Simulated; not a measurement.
```xyz
4
charge 0, multiplicity 1
Na    0.7916    0.4835    1.6959
S    -1.0224   -0.8565    0.5918
S    -0.3176    0.5545   -0.7793
H     0.5483   -0.1816   -1.5084
```

What structure does this define?

Formula HNaS₂. The point group is C1. Coordination, clear cases only: 1 S trigonal pyramidal.

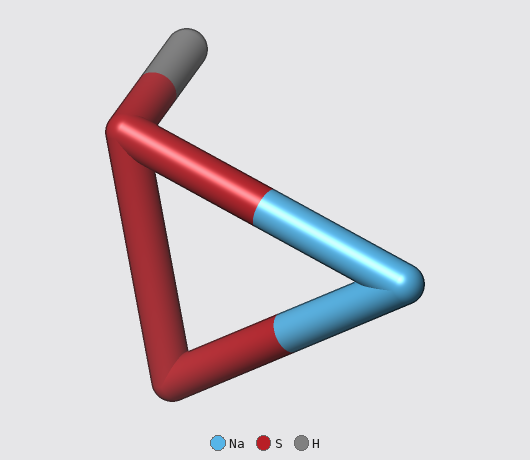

Simulated data, not a measurement (program: the program).

Time and hardware: the r2SCAN-D4/def2-TZVPP run behind this (4 atoms in its input) took 3.1 s on 2 threads of Arm Neoverse V2. The host was shared, so the time is rough. The program was a development build.
